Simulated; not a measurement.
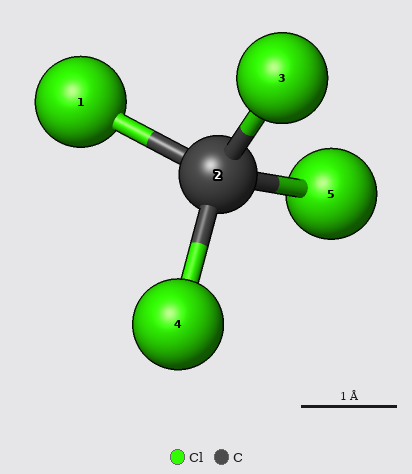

Figure 1. The structure as given in the input (ball-and-stick view, seen at a tilt; atoms are numbered from 1 in the order of the input).

## Single-point calculation of CCl₄

CCl₄ (carbon tetrachloride), SMILES ClC(Cl)(Cl)Cl, computed with HSE06/def2-SVP, RKS.

The geometry comes from this level: PBE0-D4/def2-TZVP.

### Output
```
Functional definition: HSE06
  name "HSE06"
  parameter a = 0.25
  parameter omega = 0.11/bohr
  exchange = pbe_x - a*pbe_x_sr(omega) + a*exact_x_sr(omega)
  correlation = pbe_c
1757 factors; integrals over basis functions are off by at most 3.9e-9 eV
89 factors; integrals over basis functions are off by at most 8.7e-10 eV
mean field evaluation 1: about -51091.2494 eV, gradient 1.2e1 eV
mean field evaluation 2: about -51090.6102 eV, gradient 2.1e1 eV
mean field evaluation 4: about -51091.5560 eV, gradient 3.3e-1 eV
mean field evaluation 8: about -51091.7581 eV, gradient 4.3e-2 eV
mean field evaluation 16: about -51091.7581 eV, gradient 5.5e-7 eV
mean field -51091.75810043 eV, -1877.5874789535 hartree, gradient 2.8e-8 eV, S^2 0.000000; 0 other end points of the search recorded, 0 dependent functions left out
reference -51091.75810214 eV, -1877.5874790162 hartree; 37, 37 occupied and 49, 49 virtual orbitals, 1757 factors
Total energy: -51091.75810214 eV, -1877.5874790162 hartree
```

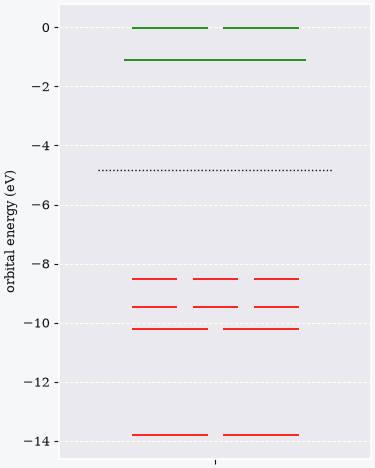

Figure 2. Orbital energies near the frontier; the dotted line parts filled from empty levels, and levels within 0.02 eV of each other stand side by side. Highest filled −8.52 eV, lowest empty −1.12 eV, 7.40 eV apart.

This output came from the following input.

### The input
```yaml
crystal:
  periodic: [false, false, false]
  atoms:
    - {symbol: Cl, position_ang: [-0.668000, 0.146960, 1.624600]}
    - {symbol: C, position_ang: [-0.000030, 0.000120, -0.000100]}
    - {symbol: Cl, position_ang: [1.442040, -1.012680, 0.047270]}
    - {symbol: Cl, position_ang: [-1.198720, -0.733970, -1.063930]}
    - {symbol: Cl, position_ang: [0.424690, 1.599560, -0.607850]}
basis:
  gaussian:
    orbitals: def2-SVP
hamiltonian:
  xc: hse06
accuracy: high
output: {orbitals: {seedname: orbitals}}
```

Run as:
```bash
dft run molecule.yaml --threads 1 --pin off --max-ram 3480MiB --events-out events.jsonl --progress --plain --runs-dir runs
```

### Key numbers

```json
{"quantity": "outcome", "value": "converged"}
{"quantity": "total energy", "value": "−1877.587479 hartree"}
{"quantity": "basis functions", "value": "86"}
{"quantity": "SCF solution under orbital rotations", "value": "stable"}
{"quantity": "HOMO", "value": "−8.52 eV"}
{"quantity": "LUMO", "value": "−1.12 eV"}
{"quantity": "hardware", "value": "1 thread of Intel Xeon (Granite Rapids), 16 GiB of memory available, shared host"}
{"quantity": "wall time", "value": "5.7 s"}
{"quantity": "peak memory", "value": "0.33 GiB"}
```
